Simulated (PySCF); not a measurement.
```xyz
3
charge 0, multiplicity 1
S     0.2586   -0.3452    1.4605
H     0.7812   -1.3143    0.6943
H     1.3667    0.4043    1.3627
```

Work out the structure from the coordinates.

Formula H2S. This geometry has C2v symmetry. Coordination: 1 S bent.

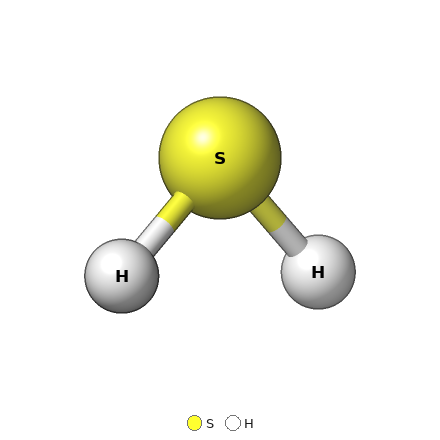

The picture comes from a calculation with PySCF.

Cost: a run of the PBE0-D4/def2-TZVPP calculation behind this (3 atoms in its input) needed 1.4 s on 4 threads of Arm Neoverse V1. The host was shared with other jobs, which can slow a run.
